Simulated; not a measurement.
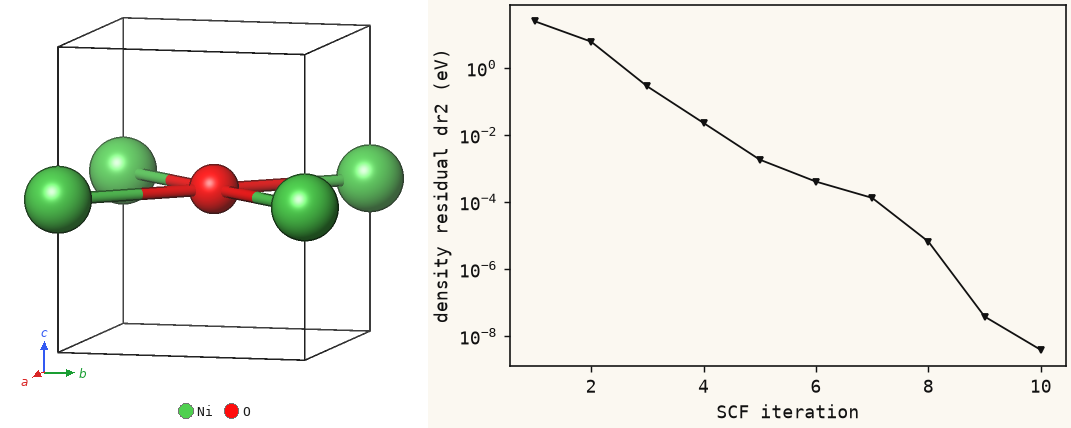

Beside the plot: the structure in its conventional cell.

The plot shows the SCF iterations of a calculation: density residual dr2. The starting density is a sum of atomic densities corrected by a trained network.

NiO (2 atoms in the cell, total charge +0.5), run with an electronic-structure code.

```
crystal:
  lattice:
    - [2.6878338147, 0.0, 0.0]
    - [0.0, 2.6878338147, 0.0]
    - [0.0, 0.0, 3.2395908856]
  atoms:
    - { symbol: Ni, position: [0.0, 0.0, 0.5] }
    - { symbol: O, position: [0.5, 0.5, 0.5] }
basis:
  ecutwfc: 420
kpoints:
  mp_grid: { grid: [20, 20, 18] }
hamiltonian:
  xc: pbe
scf:
  occupations: { method: gaussian, width: 0.1 }
  max_iter: 100
output:
  forces: true
  eigenvalues: true
  stress: true
total_charge: 0.5
```

Launched with:
```bash
dft run input.yaml --threads 1 --pin off --max-ram 2560MiB --backend cpu --events-out ev --progress --plain --runs-dir out
```

**Did the calculation converge?**

It converged, after 10 iterations. The residual falls at every step.

**Is anything amiss with this input?**

The input holds a fault (a charge that the system can't hold). The SCF closed all the same, which doesn't make the results meaningful for the real system.

Run time: the run behind this (2 atoms in its input) took 17 s of wall time on one thread of Intel Xeon at 2.7 GHz, with a peak memory of 0.51 GiB. The host was shared with other jobs. The program was a development build.
